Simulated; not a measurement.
**NO on Ag(100): change of the work function**

Wanted: Δφ(θ) for NO/Ag(100), starting from the bridge site.

Main program and level: unnamed code; plane-wave DFT, RPBE, built-in PAW, in the first sound run; inputs show where later runs differ.

## 1. Set-up

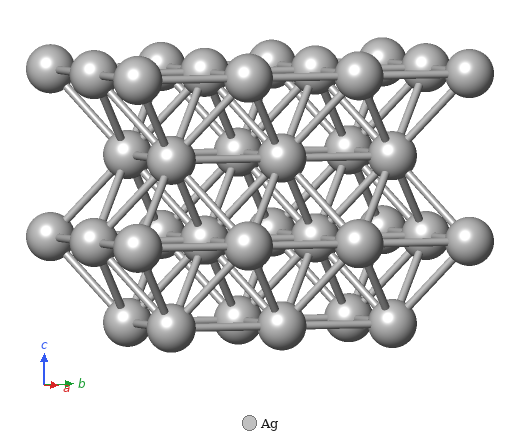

Start, viewed from the side, with the c axis up; silver light grey. 2×3×1 cells are drawn. Some periodic images of atoms are drawn too.

The cell holds 4 atoms: 4 Ag. Its edges and angles: a = 2.892 Å, b = 2.892 Å, c = 24.135 Å, α = 90.0°, β = 90.0°, γ = 90.0°. Vacuum lies along c.

## 2. The clean slab

The bare slab comes first, as the zero from which every change is counted. The two lowest layers are held at bulk places and the upper ones relax. The dipole correction removes the false field that a one-sided slab makes across the periodic vacuum, so each face gets a flat vacuum level of its own.

input.yaml reads:

```yaml
crystal:
  lattice:
    - [2.8920667351, 0.0, 0.0]
    - [0.0, 2.8920667351, 0.0]
    - [0.0, 0.0, 24.135]
  atoms:
    - { symbol: Ag, position: [0.5, 0.5, 0.3729024239] }
    - { symbol: Ag, position: [0.0, 0.0, 0.4576341413] }
    - { symbol: Ag, position: [0.5, 0.5, 0.5423658587] }
    - { symbol: Ag, position: [0.0, 0.0, 0.6270975761] }
kpoints:
  mp_grid: { grid: [10, 10, 1] }
hamiltonian:
  xc: rpbe
scf:
  occupations: { method: fermi_dirac, width: 0.1 }
  convergence: { dr2_threshold: 1.0e-08 }
efield:
  axis: 3
  dipole_correction: true
  ramp_position: 0.97
  ramp_width: 0.06
relax:
  f_tol: 0.02
  max_steps: 60
  constraints: [{ sites: [0, 1] }]
output:
  write_potential: true
  write_density: true
  volumetric_format: npy
```

Command:

```bash
> dft run input.yaml --threads 8 --pin off --max-ram 12288MiB --backend cpu --events-out ev --progress --plain --runs-dir out
```

Numbers of over 12 decimals in the logs are rounded to 6 here.

What it wrote:

```text
Engine: dft, aarch64-unknown-linux-gnu
Pseudopotentials: kind: paw
Pseudopotential: Ag, paw, valence charge 19, recommended cutoff 420 eV (normal), Ag.paw
Functional definition: RPBE
  parameter kappa = 0.804
  parameter beta = 0.066725
  exchange = rpbe_x(kappa = kappa, mu = beta*pi^2/3)
  correlation = pbe_c(beta = beta)
Crystal: 4 atoms, lattice volume = 201.866 Å³
Basis set: ecut = 420 eV, 3917 PW (Γ), exchange–correlation on 40×40×324 points (8 copies of the dense FFT grid, shifted against one another)
Bands: 46, of which v1, the nominal top of the filled ones, is band 38 counted from 1 (37 counted from 0)
Symmetry: 8 space group operations
k-points: 21 of 100
Non-local potential: Ag, projectors of the file, l = 0: 3, l = 1: 2, l = 2: 2, l = 3: 1
PAW form: soft (Blöchl's): semilocal exchange-correlation on the pseudo side does not see the compensation charge
PAW frozen core: Ag, regenerated for the run's functional, and the local potential with it (the file was generated under x = pbe(κ = 0.804, μ = 0.219515), c = pbe(β = 0.066725))
PAW one-centre angular grid: Ag, 590 points (default); XC on 64 Gauss nodes
Initial density: superposition of atomic densities (neutral atoms: chi_scale 0, normalization atom), corrected by the library's trained network
Initial wavefunctions: pseudopotential atomic-orbital guess
Functional: x = rpbe, c = pbe(β = 0.066725)
SCF iter   1: F=—  HF=-30393.443073 eV  |F-HF|=—  |Δ(HF+E_count)|=         —  Δρ=3.57e-3  dr2=2.55e-2  ethr=1.77e-3  p=0.000 e·Å  D=3.51e-13 V/Å  ΔV_dip=-0.00 eV  dr2_dipole=2.47e-9  V_vac-E_F(+/−)=4.00/4.00 eV  ⟨swp⟩=7.9  Hψ=4121  notcnv=0  defer=6
efield: sawtooth ramp at fractional position 0.9700 (set: `efield.ramp_position`, or a place that a band, a saddle search or an elastic batch's reference lends), width 0.0600; the density the first Hamiltonian is built on has a dipole p = 0.000 e·Å; the dipole correction subtracts the counter field D = 3.51e-13 V/Å, which shifts the + side's vacuum level by -0.00 eV against the − side's; the planar-averaged density in the ramp window peaks in size at 4.8e-6 e/Å³
preconditioner: auto → LDOS  [insulator: Δε(μ)=0.285 eV  Ē_g=9.024 eV  σ=0.100 eV  W_gap=0.52  n_scr=44 (ndim 8)  ℏωp=17.3 eV  f_vac=0.610  D(μ)=0.86/eV (n_scr^D=6)  ε∞_Penn≈4.7  β→1.0]
SCF iter   2: F=—  HF=-30393.460053 eV  |F-HF|=—  |Δ(HF+E_count)|=   1.70e-2  Δρ=6.16e-3  dr2=6.49e-2  ethr=3.36e-5  p=-0.000 e·Å  D=-3.26e-6 V/Å  ΔV_dip=0.00 eV  dr2_dipole=5.12e-9  V_vac-E_F(+/−)=3.96/3.96 eV  ⟨swp⟩=2.6  Hψ=2125  notcnv=0  defer=36
SCF iter   3: F=—  HF=-30393.441170 eV  |F-HF|=—  |Δ(HF+E_count)|=   1.89e-2  Δρ=3.83e-4  dr2=2.03e-4  ethr=3.36e-5  p=0.000 e·Å  D=1.35e-6 V/Å  ΔV_dip=-0.00 eV  dr2_dipole=1.63e-9  V_vac-E_F(+/−)=3.99/3.99 eV  ⟨swp⟩=2.0  Hψ=1812  notcnv=0  defer=36
SCF iter   4: F=—  HF=-30393.441091 eV  |F-HF|=—  |Δ(HF+E_count)|=   7.86e-5  Δρ=1.98e-4  dr2=6.55e-5  ethr=2.67e-7  p=0.000 e·Å  D=8.72e-7 V/Å  ΔV_dip=-0.00 eV  dr2_dipole=2.69e-10  V_vac-E_F(+/−)=3.99/3.99 eV  ⟨swp⟩=3.0  Hψ=2027  notcnv=0  defer=36
SCF iter   5: F=—  HF=-30393.441123 eV  |F-HF|=—  |Δ(HF+E_count)|=   3.20e-5  Δρ=3.50e-5  dr2=3.02e-6  ethr=8.62e-8  p=0.000 e·Å  D=5.91e-7 V/Å  ΔV_dip=-0.00 eV  dr2_dipole=2.14e-11  V_vac-E_F(+/−)=3.99/3.99 eV  ⟨swp⟩=2.0  Hψ=1391  notcnv=0  defer=36
SCF iter   6: F=—  HF=-30393.441090 eV  |F-HF|=—  |Δ(HF+E_count)|=   3.34e-5  Δρ=8.07e-6  dr2=2.66e-7  ethr=3.97e-9  p=-0.000 e·Å  D=-6.57e-8 V/Å  ΔV_dip=0.00 eV  dr2_dipole=1.33e-11  V_vac-E_F(+/−)=3.99/3.99 eV  ⟨swp⟩=2.2  Hψ=1502  notcnv=0  defer=34
SCF iter   7: F=—  HF=-30393.441090 eV  |F-HF|=—  |Δ(HF+E_count)|=   7.72e-8  Δρ=3.48e-6  dr2=4.99e-8  ethr=3.50e-10  p=-0.000 e·Å  D=-6.94e-8 V/Å  ΔV_dip=0.00 eV  dr2_dipole=5.33e-15  V_vac-E_F(+/−)=3.99/3.99 eV  ⟨swp⟩=2.0  Hψ=1393  notcnv=0  defer=34
SCF iter   8: F=-30393.441090 eV  HF=-30393.441090 eV  |F-HF|=2.40e-9  |Δ(HF+E_count)|=   2.62e-9  Δρ=8.62e-7  dr2=1.73e-9  ethr=1.32e-11  p=-0.000 e·Å  D=-3.54e-8 V/Å  ΔV_dip=0.00 eV  dr2_dipole=9.47e-14  V_vac-E_F(+/−)=3.99/3.99 eV  ⟨swp⟩=9.0  Hψ=6087  notcnv=0
SCF 1 converged in 8 iterations: F = -30393.441090 eV  dr2 = 1.73e-9
  greatest PAW one-centre occupation: 1.000 electrons in one spin orbital (limit 2), on the Ag atom at site 1 (counted from 0), in its partial waves of l = 0
relax step   1: F+E_penalty+E_count = -30393.44108994 eV  Δ(F+E_penalty+E_count) = +0.000e0 eV  max|allowed force component| = 3.189e-1 eV/Å  Δτ_max = 0.0000 Å  (8 SCF iters, accepted)
Initial density: handed on by an earlier stage of this run
Initial wavefunctions: those handed on with the density
iter 1 solved again at ethr=4.07e-5 eV; its pass at ethr=3.10e-3 eV (dr2=3.09e-2 eV) is discarded
SCF iter   1: F=—  HF=-30393.493217 eV  |F-HF|=—  |Δ(HF+E_count)|=         —  Δρ=3.70e-3  dr2=2.69e-2  ethr=4.07e-5  p=0.000 e·Å  D=2.10e-7 V/Å  ΔV_dip=-0.00 eV  dr2_dipole=2.92e-4  V_vac-E_F(+/−)=4.01/4.01 eV  ⟨swp⟩=2.0  Hψ=3852  notcnv=0  defer=34
efield: sawtooth ramp at fractional position 0.9700 (set: `efield.ramp_position`, or a place that a band, a saddle search or an elastic batch's reference lends), width 0.0600; the density the first Hamiltonian is built on has a dipole p = 0.000 e·Å; the dipole correction subtracts the counter field D = 2.10e-7 V/Å, which shifts the + side's vacuum level by -0.00 eV against the − side's; the planar-averaged density in the ramp window peaks in size at 5.9e-7 e/Å³
preconditioner: auto → LDOS  [metal: Δε(μ)=0.168 eV  Ē_g=8.867 eV  σ=0.100 eV  W_gap=0.38  n_scr=44 (ndim 8)  ℏωp=17.3 eV  f_vac=0.603  D(μ)=0.98/eV (n_scr^D=6)  β→1.0]
SCF iter   2: F=—  HF=-30393.492527 eV  |F-HF|=—  |Δ(HF+E_count)|=   6.90e-4  Δρ=3.08e-3  dr2=3.09e-2  ethr=3.54e-5  p=0.001 e·Å  D=1.30e-3 V/Å  ΔV_dip=-0.03 eV  dr2_dipole=3.02e-3  V_vac-E_F(+/−)=3.96/4.00 eV  ⟨swp⟩=2.0  Hψ=1723  notcnv=0  defer=34
SCF iter   3: F=—  HF=-30393.485637 eV  |F-HF|=—  |Δ(HF+E_count)|=   6.89e-3  Δρ=6.57e-4  dr2=1.10e-3  ethr=3.54e-5  p=-0.001 e·Å  D=-6.45e-4 V/Å  ΔV_dip=0.02 eV  dr2_dipole=1.63e-4  V_vac-E_F(+/−)=4.02/4.00 eV  ⟨swp⟩=2.0  Hψ=1534  notcnv=0  defer=34
SCF iter   4: F=—  HF=-30393.485737 eV  |F-HF|=—  |Δ(HF+E_count)|=   1.00e-4  Δρ=6.46e-4  dr2=8.10e-4  ethr=1.45e-6  p=-0.001 e·Å  D=-7.02e-4 V/Å  ΔV_dip=0.02 eV  dr2_dipole=3.92e-6  V_vac-E_F(+/−)=4.02/4.00 eV  ⟨swp⟩=2.2  Hψ=1722  notcnv=0  defer=34
SCF iter   5: F=—  HF=-30393.485543 eV  |F-HF|=—  |Δ(HF+E_count)|=   1.94e-4  Δρ=1.08e-4  dr2=2.70e-5  ethr=1.07e-6  p=-0.001 e·Å  D=-9.02e-4 V/Å  ΔV_dip=0.02 eV  dr2_dipole=8.83e-9  V_vac-E_F(+/−)=4.02/4.00 eV  ⟨swp⟩=2.0  Hψ=1443  notcnv=0  defer=34
SCF iter   6: F=—  HF=-30393.485581 eV  |F-HF|=—  |Δ(HF+E_count)|=   3.85e-5  Δρ=2.76e-5  dr2=1.92e-6  ethr=3.56e-8  p=-0.001 e·Å  D=-1.00e-3 V/Å  ΔV_dip=0.02 eV  dr2_dipole=2.45e-7  V_vac-E_F(+/−)=4.02/4.00 eV  ⟨swp⟩=2.0  Hψ=1678  notcnv=0  defer=35
SCF iter   7: F=—  HF=-30393.485575 eV  |F-HF|=—  |Δ(HF+E_count)|=   5.98e-6  Δρ=5.81e-6  dr2=1.05e-7  ethr=2.53e-9  p=-0.001 e·Å  D=-1.06e-3 V/Å  ΔV_dip=0.03 eV  dr2_dipole=2.72e-8  V_vac-E_F(+/−)=4.03/4.00 eV  ⟨swp⟩=2.0  Hψ=1412  notcnv=0  defer=36
SCF iter   8: F=—  HF=-30393.485575 eV  |F-HF|=—  |Δ(HF+E_count)|=   6.36e-8  Δρ=3.86e-6  dr2=3.40e-8  ethr=1.38e-10  p=-0.001 e·Å  D=-1.08e-3 V/Å  ΔV_dip=0.03 eV  dr2_dipole=2.52e-9  V_vac-E_F(+/−)=4.03/4.00 eV  ⟨swp⟩=2.6  Hψ=1863  notcnv=0  defer=36
SCF iter   9: F=-30393.485575 eV  HF=-30393.485575 eV  |F-HF|=1.93e-10  |Δ(HF+E_count)|=   7.29e-9  Δρ=8.41e-7  dr2=1.68e-9  ethr=1.32e-11  p=-0.001 e·Å  D=-1.09e-3 V/Å  ΔV_dip=0.03 eV  dr2_dipole=1.38e-10  V_vac-E_F(+/−)=4.03/4.00 eV  ⟨swp⟩=6.8  Hψ=5942  notcnv=0
SCF 2 converged in 9 iterations: F = -30393.485575 eV  dr2 = 1.68e-9
relax step   2: F+E_penalty+E_count = -30393.48557543 eV  Δ(F+E_penalty+E_count) = -4.449e-2 eV  max|allowed force component| = 8.026e-2 eV/Å  Δτ_max = 0.1922 Å  (9 SCF iters, accepted)
SCF iter   1: F=—  HF=-30393.488524 eV  |F-HF|=—  |Δ(HF+E_count)|=         —  Δρ=1.04e-3  dr2=2.13e-3  ethr=2.83e-5  p=-0.001 e·Å  D=-1.09e-3 V/Å  ΔV_dip=0.03 eV  dr2_dipole=1.88e-5  V_vac-E_F(+/−)=4.03/4.01 eV  ⟨swp⟩=4.5  Hψ=2610  notcnv=0  defer=35
efield: sawtooth ramp at fractional position 0.9700 (set: `efield.ramp_position`, or a place that a band, a saddle search or an elastic batch's reference lends), width 0.0600; the density the first Hamiltonian is built on has a dipole p = -0.001 e·Å; the dipole correction subtracts the counter field D = -1.09e-3 V/Å, which shifts the + side's vacuum level by +0.03 eV against the − side's; the planar-averaged density in the ramp window peaks in size at 7.4e-7 e/Å³
preconditioner: auto → LDOS  [metal: Δε(μ)=0.196 eV  Ē_g=8.836 eV  σ=0.100 eV  W_gap=0.44  n_scr=44 (ndim 8)  ℏωp=17.3 eV  f_vac=0.601  D(μ)=1.02/eV (n_scr^D=6)  β→1.0]
SCF iter   2: F=—  HF=-30393.488616 eV  |F-HF|=—  |Δ(HF+E_count)|=   9.22e-5  Δρ=9.72e-4  dr2=2.81e-3  ethr=2.80e-6  p=-0.001 e·Å  D=-6.34e-4 V/Å  ΔV_dip=0.02 eV  dr2_dipole=3.15e-4  V_vac-E_F(+/−)=4.02/4.01 eV  ⟨swp⟩=2.1  Hψ=1842  notcnv=0  defer=35
SCF iter   3: F=—  HF=-30393.488020 eV  |F-HF|=—  |Δ(HF+E_count)|=   5.96e-4  Δρ=2.86e-4  dr2=1.69e-4  ethr=2.80e-6  p=-0.002 e·Å  D=-1.40e-3 V/Å  ΔV_dip=0.03 eV  dr2_dipole=1.51e-5  V_vac-E_F(+/−)=4.04/4.01 eV  ⟨swp⟩=2.0  Hψ=1532  notcnv=0  defer=35
SCF iter   4: F=—  HF=-30393.488008 eV  |F-HF|=—  |Δ(HF+E_count)|=   1.21e-5  Δρ=2.22e-4  dr2=9.07e-5  ethr=2.23e-7  p=-0.002 e·Å  D=-1.39e-3 V/Å  ΔV_dip=0.03 eV  dr2_dipole=5.85e-7  V_vac-E_F(+/−)=4.04/4.01 eV  ⟨swp⟩=2.1  Hψ=1674  notcnv=0  defer=35
SCF iter   5: F=—  HF=-30393.488028 eV  |F-HF|=—  |Δ(HF+E_count)|=   1.97e-5  Δρ=8.81e-5  dr2=1.50e-5  ethr=1.19e-7  p=-0.002 e·Å  D=-1.46e-3 V/Å  ΔV_dip=0.04 eV  dr2_dipole=1.27e-7  V_vac-E_F(+/−)=4.04/4.01 eV  ⟨swp⟩=2.0  Hψ=1208  notcnv=0  defer=35
SCF iter   6: F=—  HF=-30393.488000 eV  |F-HF|=—  |Δ(HF+E_count)|=   2.83e-5  Δρ=2.66e-5  dr2=1.26e-6  ethr=1.97e-8  p=-0.002 e·Å  D=-1.50e-3 V/Å  ΔV_dip=0.04 eV  dr2_dipole=6.88e-9  V_vac-E_F(+/−)=4.04/4.01 eV  ⟨swp⟩=2.0  Hψ=1437  notcnv=0  defer=35
SCF iter   7: F=—  HF=-30393.487990 eV  |F-HF|=—  |Δ(HF+E_count)|=   9.60e-6  Δρ=4.66e-6  dr2=4.60e-8  ethr=1.66e-9  p=-0.002 e·Å  D=-1.52e-3 V/Å  ΔV_dip=0.04 eV  dr2_dipole=1.40e-9  V_vac-E_F(+/−)=4.04/4.01 eV  ⟨swp⟩=2.0  Hψ=1671  notcnv=0  defer=35
SCF iter   8: F=-30393.487990 eV  HF=-30393.487990 eV  |F-HF|=3.50e-9  |Δ(HF+E_count)|=   1.37e-8  Δρ=8.01e-7  dr2=1.37e-9  ethr=1.32e-11  p=-0.002 e·Å  D=-1.53e-3 V/Å  ΔV_dip=0.04 eV  dr2_dipole=1.64e-10  V_vac-E_F(+/−)=4.04/4.01 eV  ⟨swp⟩=9.0  Hψ=5979  notcnv=0
SCF 3 converged in 8 iterations: F = -30393.487990 eV  dr2 = 1.37e-9
relax step   3: F+E_penalty+E_count = -30393.48798993 eV  Δ(F+E_penalty+E_count) = -2.414e-3 eV  max|allowed force component| = 1.070e-2 eV/Å  Δτ_max = 0.0562 Å  (8 SCF iters, accepted)
NSCF: frozen V_eff on 21 k-points
the band table was solved once a step of the walk had ended and its energy, with any forces and stress, was formed, with the checks that follow a solve (5068 applications of the Hamiltonian). They found nothing against the state; the energy, forces and stress were not computed again (output.eigenvalues in the input reference)
SCF converged after 8 iterations
Free energy (F): -30393.487990 eV
Harris-Foulkes:  -30393.487990 eV  (|F-HF|=3.50e-9)
Internal energy: -30393.453051 eV  (E = F + TS)
E sigma→0 (E₀):  -30393.470521 eV
Entropy (-TS):   -0.034939 eV (-8.735 meV/atom)
Fermi energy:    3.299277 eV
Dipole field:    D = -0.001545 V/Å  (p = -0.001724 e·Å, saw-weighted, corrected)
Work function:   Φ+ = 4.0426 eV   Φ− = 4.0053 eV
Levels:          The Fermi level and band energies are counted from a zero that moves with the ramp; work functions are not
--- Per-component energies (eV) ---
  E_band       = -1994.612124
  E_kinetic    = 2108.565166
  E_local      = -116757.983262  (includes V_loc(G=0)·N_el)
  E_nonlocal   = 317.832247
  E_hartree    = 57460.596880
  E_xc         = -738.430384
  E_vxc        = -936.067814  (∫ρ·V_xc dr)
  E_paw        = -15641.821875  (= ΣΔE_a)
  E_vpaw       = -1648.170334  (= ΣTr[D̂ρ^β])
  E_aug_tail   = 0.001341  (compensation charges beyond the density's cutoff)
  E_efield     = 0.000001  (sawtooth field / dipole correction)
  E_vefield    = 0.011558  (∫n·V_field dr)
  E_ewald      = 42858.229372
  E_core_change = -0.442538  (= ΣΔE_core)
  E_smearing   = -0.034939  (= −TS)
  E_closure    = -0.000000  (closes the sum)
  Σ components = -30393.487990   (vs F -30393.487990, Δ=0.00e0)
--- Forces (eV/Å), atoms counted from 1 ---
  atom   1  Ag    -0.00000000     0.00000000    -0.29462760
  atom   2  Ag     0.00000000     0.00000000     0.29114057
  atom   3  Ag     0.00000000     0.00000000    -0.00720674
  atom   4  Ag    -0.00000000     0.00000000     0.01069810
  max |Σ_I F_I| component: 4.34e-6 eV/Å
--- Band table (eV; the first three rows and the last of 21) ---
  k-point 0: bands = [... 34 lower, 0.1885, 0.2568, 0.3061, 0.3061, 0.5375, 2.9538, 4.4044, 7.0854, ... 4 higher]
  k-point 1: bands = [... 34 lower, 0.0528, 0.0984, 0.1949, 0.3307, 0.9408, 3.2329, 4.7823, 7.2579, ... 4 higher]
  k-point 2: bands = [... 34 lower, -0.0194, 0.0091, 0.1851, 0.3079, 1.5995, 3.9440, 5.7266, 7.7712, ... 4 higher]
  k-point 20: bands = [... 34 lower, 0.6891, 0.7458, 5.8659, 5.8659, 7.5963, 7.5963, 9.9589, 9.9589, ... 4 higher]
--- Relaxed structure (3 steps of the walk, 3 accepted, 0 SCFs on fresh bases) ---
  F+E_penalty+E_count = -30393.48798993 eV   max|allowed force component| = 1.070e-2 eV/Å
  atoms:
    - { symbol: Ag, position: [0.5, 0.5, 0.3729024239] }
    - { symbol: Ag, position: [0.0, 0.0, 0.4576341413] }
    - { symbol: Ag, position: [0.5, 0.5, 0.548380] }
    - { symbol: Ag, position: [0, 0.0, 0.637390] }
```

It took 7 s on 8 threads of Arm Neoverse V2, shared host; peak memory 0.7 GiB.

The steps of the relaxation:

| step | energy less that of the first step (eV) | largest force component (eV/Å) |
| --- | --- | --- |
| 1 | 0.0000 | 0.3189 |
| 2 | -0.0445 | 0.0803 |
| 3 | -0.0469 | 0.0107 |

Forces are held to the 8 operations that the run works with; a distortion that breaks them can't arise in this run.

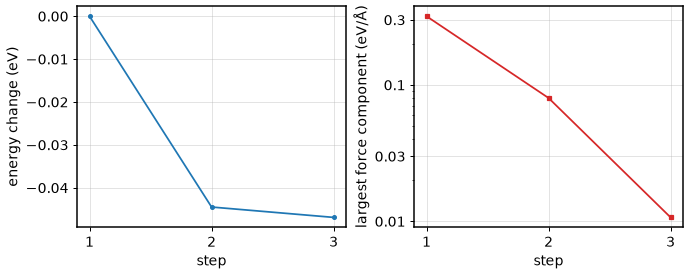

Energy and largest force along the relaxation.

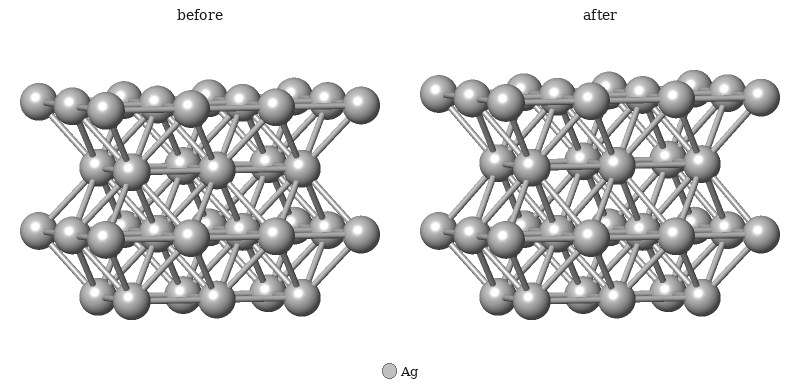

The structure before and after the relaxation, drawn at the same scale.

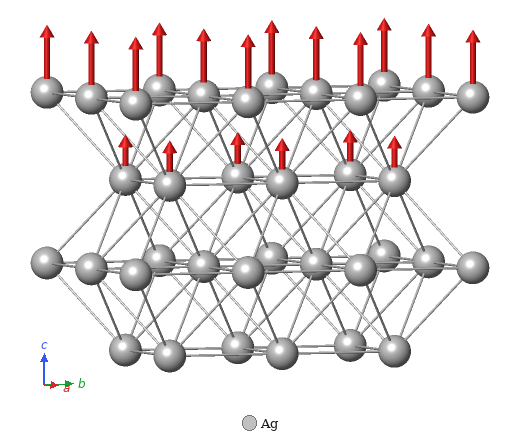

Displacements in the relaxation, exaggerated; the longest in the cell stands for 0.25 Å. 2×3×1 cells are drawn. Some periodic images of atoms are drawn too.

The atoms that moved most (Å):

| atom | dx | dy | dz | length |
| --- | --- | --- | --- | --- |
| Ag4 | 0.000 | 0.000 | 0.248 | 0.248 |
| Ag3 | 0.000 | 0.000 | 0.145 | 0.145 |

Final coordinates:

```cif
data_structure
_symmetry_space_group_name_H-M 'P 1'
_symmetry_Int_Tables_number 1
_cell_length_a 2.8921
_cell_length_b 2.8921
_cell_length_c 24.1350
_cell_angle_alpha 90.000
_cell_angle_beta 90.000
_cell_angle_gamma 90.000
_cell_volume 201.87
loop_
_atom_site_label
_atom_site_type_symbol
_atom_site_fract_x
_atom_site_fract_y
_atom_site_fract_z
_atom_site_occupancy
Ag1 Ag 0.50000 0.50000 0.37290 1
Ag2 Ag 0.00000 0.00000 0.45763 1
Ag3 Ag 0.50000 0.50000 0.54838 1
Ag4 Ag 0.00000 0.00000 0.63739 1
```

This step gave:

* energy at zero smearing: -30393.4705 eV
* work function, upper face: 4.043 eV
* work function, lower face: 4.005 eV
* dipole along the normal: -0.001724 e·Å
* step between the vacuum levels: 0.03728 eV

Running mean over 2.045 Å of the planar mean; the ramp of the sawtooth is left out. Electron's electrostatic potential energy less the Fermi level against z:

| z (Å) | electron's electrostatic potential energy less the Fermi level (eV) |
| --- | --- |
| 4 | 4.00 |
| 6 | 3.95 |
| 8 | -1.47 |
| 10 | -6.13 |
| 12 | -5.19 |
| 14 | -5.50 |
| 16 | -3.86 |
| 18 | 3.91 |
| 20 | 4.04 |

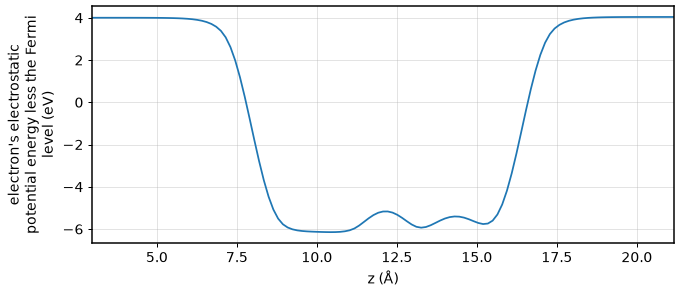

Electron's electrostatic potential energy less the Fermi level, plotted against z.

The relaxation took 3 steps and lowered the energy by 0.047 eV; the largest force on the free atoms ends at 0.011 eV/Å.

The work function of the upper face is 4.04 eV.

(Continued in part 2 of 6.)

[Logs are printed without paths, hosts, clocks, repeated set-up lines and the standing remarks that a program may print on its own settings, such as how far it seeks lower states.]

[Hosts, paths, dates, database ids (printed as entryN), source tags and the programs' standing remarks are cut or masked in the printed files.]

[Maps of the electrostatic potential energy from the program leave out the sawtooth potential of an applied field or a dipole correction, so their vacuum need not be flat; planar profiles and work functions include it.]
